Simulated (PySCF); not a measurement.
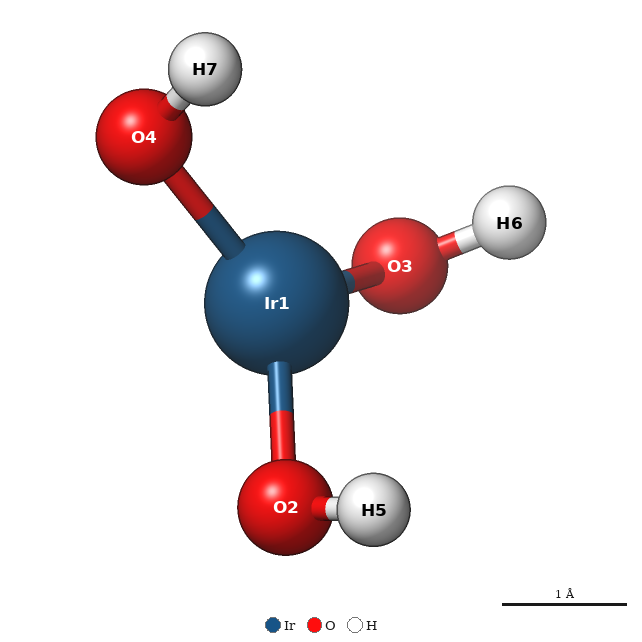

The species is neutral and a spin singlet. The geometry was computed by an optimisation with B3LYP/def2-SVP with core potentials.

Estimate the angles O2–Ir1–O3, Ir1–O2–H5.

```json
{"angle": "O2–Ir1–O3", "degrees": "120.0"}
{"angle": "Ir1–O2–H5", "degrees": "111.0"}
```

The search tried a few shapes and spins; others may lie lower.

The calculation behind this (7 atoms in its input) took 36 s of wall time on 4 threads (processor not recorded).
